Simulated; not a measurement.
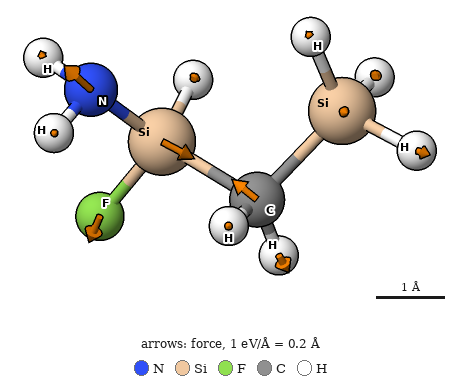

Starting geometry of CH8FNSi2 (coarse preliminary run) with the computed forces as orange arrows. The picture is a ball-and-stick view, seen at a tilt.

The start comes from a force field.

Theory: RKS PBE-D4/def2-SVP. Settings: force threshold 0.03 eV/Å; at most 200 steps.

### What follows when this structure is relaxed?

It isn't relaxed: the largest force vector, on the N atom, is 3.59 eV/Å. The final displacements have little in common with the starting forces (cosine between the two patterns 0.02). The energy falls by 0.781 eV in 18 accepted moves (19 points after the start). Largest force component: 2.8 eV/Å at the start, 0.02 eV/Å at the end. The line search rejected the trial step at point 10 of the run, counted from 0. The forces were under the threshold at step 7 (counted from 0), but the run went on from there. An H atom moves most after the best rigid fit: 1.08 Å. Largest moves by element: H 1.08 Å, F 0.62 Å, N 0.42 Å, Si 0.35 Å, C 0.21 Å. Among the contacts that change: N–Si 1.634 → 1.728 Å, F–Si 1.591 → 1.652 Å, H–Si 1.448 → 1.507 Å, C–Si 1.838 → 1.896 Å. Bond angles that change, for instance: N–Si–F 102.2° → 113.6°, Si–N–H 110.0° → 120.5°, Si–C–Si 104.3° → 113.8°. Among other motions, groups turn about C–Si by about 40°. Cost: 25 s on 4 threads of Arm Neoverse V2, on a shared host.
